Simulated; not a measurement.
# Br2FHOSi: ladder of methods at one geometry

How do the methods compare on Br2FHOSi, in result and in cost? Aim: a ladder of methods at one geometry, for Br2FHOSi, run from a script.

Program: an electronic-structure code through its Python package. The levels of theory stand in the script. These are calculated values, not measurements.

### Step 1. Starting point

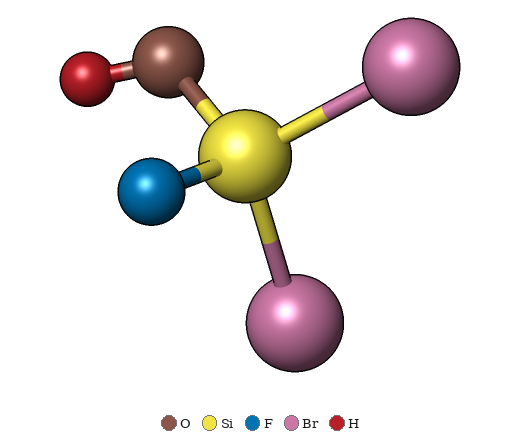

The structure that the script starts from, seen from a chosen angle (oxygen brown, silicon yellow, fluorine blue, bromine pink, hydrogen red).

No structure file is read: the coordinates are typed or built in the script.

### Step 2. The script

The input, methods.py:

```python
'''Br2FHOSi at several levels of theory.'''

from pathlib import Path
import warnings

import dft as az
import numpy as np

BASIS_SET = 'def2-SVP'


def main() -> None:
    warnings.simplefilter('ignore', az.DeckWarning)

    geometry_ang = [
        ('O', (-0.5757, 0.2254, 1.189)),
        ('Si', (0.1554, 0.0541, -0.2648)),
        ('F', (1.4709, -0.7502, 0.0318)),
        ('Br', (-1.0573, -1.1202, -1.5974)),
        ('Br', (0.6215, 2.0057, -1.1721)),
        ('H', (-0.5727, -0.4789, 1.7674)),
    ]
    molecule = az.Crystal.molecule()
    for symbol, xyz in geometry_ang:
        molecule = molecule.atom(symbol, xyz)

    setup = molecule.calculation().basis(gaussian=BASIS_SET)

    print('functional    E (Ha)        dipole (D)   HOMO (eV)  LUMO (eV)')
    for name in ['hf', 'blyp', 'pbe', 'pbe0']:
        r = setup.functional(name).forces().orbitals().run(runs_dir='runs').report
        lines = Path(r['orbitals_path']).read_text().splitlines()
        field_of = lambda key: [line.split('=')[1].strip() for line in lines if line.startswith(key)]
        orbitals = [(27.211386 * float(e), s, float(n)) for e, s, n in zip(field_of('Ene='), field_of('Spin='), field_of('Occup='))]
        homo = max(e for e, _, n in orbitals if n > 0.5)
        lumo = min(e for e, _, n in orbitals if n < 0.5)
        dipole = 4.803205 * np.linalg.norm(r['charge_distribution']['dipole_moment_e_ang'])
        print(f'{name:10s} {r["free_energy_ev"] / 27.211386246:14.6f} {dipole:9.3f} {homo:11.3f} {lumo:10.3f}')


if __name__ == '__main__':
    main()
```

### Step 3. Running it

The run is started by

```sh
$ python methods.py
```

The log of the run:

```text
functional    E (Ha)        dipole (D)   HOMO (eV)  LUMO (eV)
hf           -5607.993108     1.315     -11.704      3.750
blyp         -5612.832240     1.262      -7.002     -0.957
pbe          -5611.719892     1.293      -7.257     -1.122
pbe0         -5611.929505     1.295      -8.668     -0.197
```

Wall time 19 s (1 thread of Arm Neoverse V1, shared host); peak memory 0.36 GiB.

Lines on the test bed's own set-up are left out of the output.

### Step 4. What each run gave

The 4 runs, in the order started:

```tsv
run	functional	energy (eV)	SCF cycles	CPU time (s)
1	hf	-152601.2665	12	3.8
2	blyp	-152732.9460	18	4.3
3	pbe	-152702.6775	16	3.6
4	pbe0	-152708.3813	17	6.7
```

Totals under unlike functionals or potentials can't be compared directly.

The fields below are those of run 1.

### Step 5. Pictures from the orbitals

Orbitals, density, ELF and potential are computed afterwards from the orbital file.

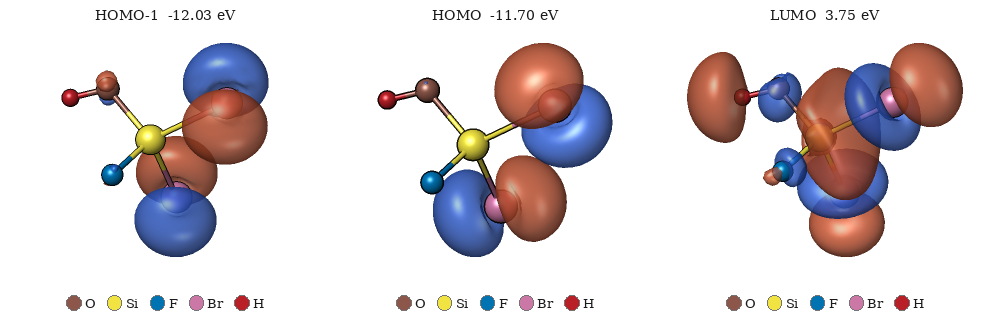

Hartree-Fock/def2-SVP orbitals near the gap, drawn at the value that encloses 70 % of each; the two colours are the two signs.

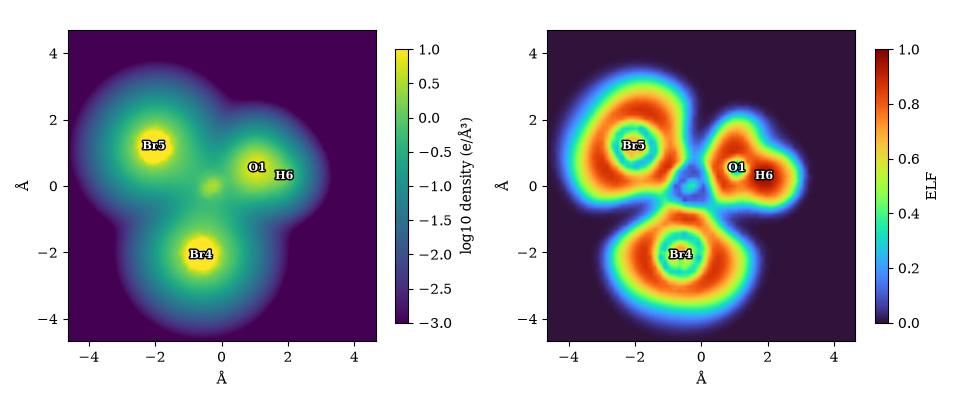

Density (left) and ELF (right) in a plane through or near 4 of the atoms.

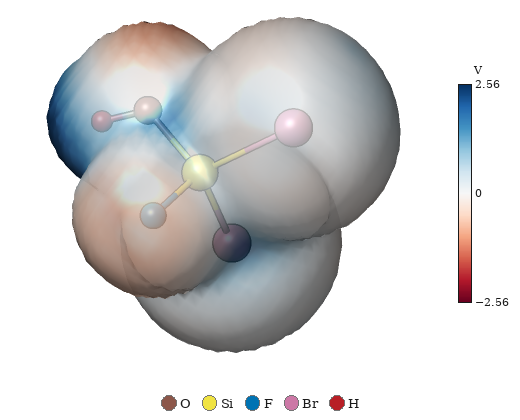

The potential that a unit positive charge feels on the 0.002 e/bohr³ surface, from -1.01 V near O1 to 2.56 V near H6.

### Step 6. What came out

| quantity | value |
| --- | --- |
| runs compared | 4 |
| HOMO-LUMO gap of the mean field (Hartree-Fock/def2-SVP) | 15.45 eV |

All 4 runs converged, in 12 to 18 cycles. Reading the output:
- The geometry is a force-field or estimated start, not a minimum of this method, and the basis set is short of its limit. A lower total doesn't mark the better method: functionals have no common bound, and MP2 and coupled cluster aren't variational.
- Levels such as HOMO and LUMO are orbital energies: with these approximate functionals they aren't the ionisation energy and electron affinity, and their gap isn't the fundamental gap.
